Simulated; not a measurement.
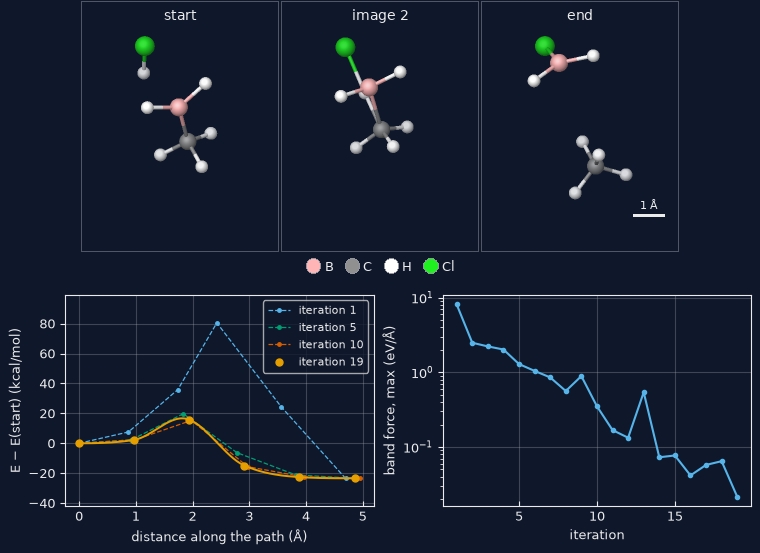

A nudged-elastic-band calculation for CH₆BCl, made up at the start of CH5B and HCl. Images are numbered from 0 (start) to 5 (end). The plot follows the band through its iterations. A ball-and-stick model, seen from a free direction.

These are results of an electronic-structure code, RKS B3LYP/def2-SVP, not measurements. Settings: 4 movable images; no climbing image; force threshold 0.03 eV/Å; iteration limit 60; starting path through a guess of the saddle point.

Q: Did the band converge, and can the barrier be trusted?

A: The run is converged, with reservations. The band converged in 19 iterations. The largest component of the band force went from 8.1 to 0.022 eV/Å. No image climbed, so unless symmetry puts the highest image on the saddle point, the true maximum along this path can be higher. The first iteration put the highest image at 80.5 kcal/mol. The highest point, image 2, lies 15.8 kcal/mol above the start and 39.2 kcal/mol above the end; the end is at −23.4 kcal/mol relative to the start.

Limits of the set-up: the start holds two separate molecules, 2.9 Å apart at their closest, whose relative position is a soft coordinate and is computed without a dispersion correction.

Cost: 2.8 min on 1 thread of Arm Neoverse V2, on a shared host, peak memory 0.16 GiB.
